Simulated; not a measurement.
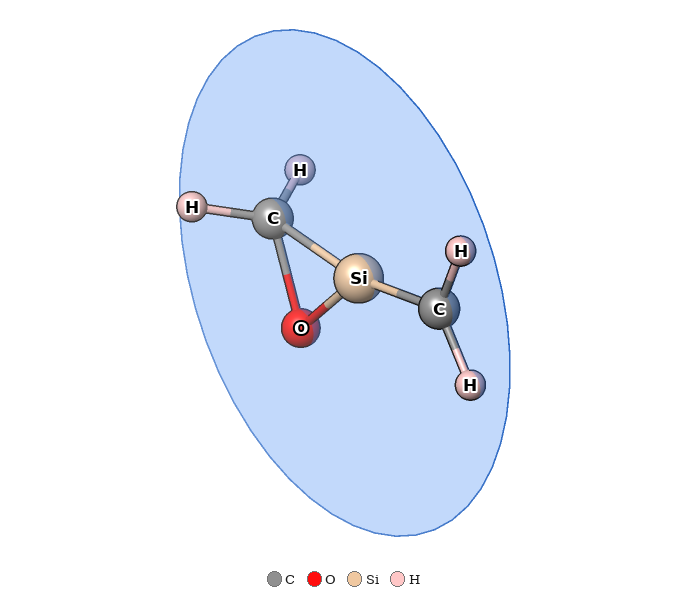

All proper rotation axes (lines) and mirror planes (discs) of the structure are drawn in. Distant atoms are faded towards the background colour. Computed geometry: PBE-D4/def2-SVP optimisation. No frequency run is at hand to confirm it as a minimum.

> Name the symmetry elements and the point group.

It has 1 mirror plane. Point group Cs. The group has 2 operations. The geometry is achiral, and symmetry allows a dipole moment.

Run time: the run behind this (8 atoms in its input) took 15 s of wall time on 2 threads of Intel Xeon Platinum 8259CL. The host was shared, and the program was a development build.
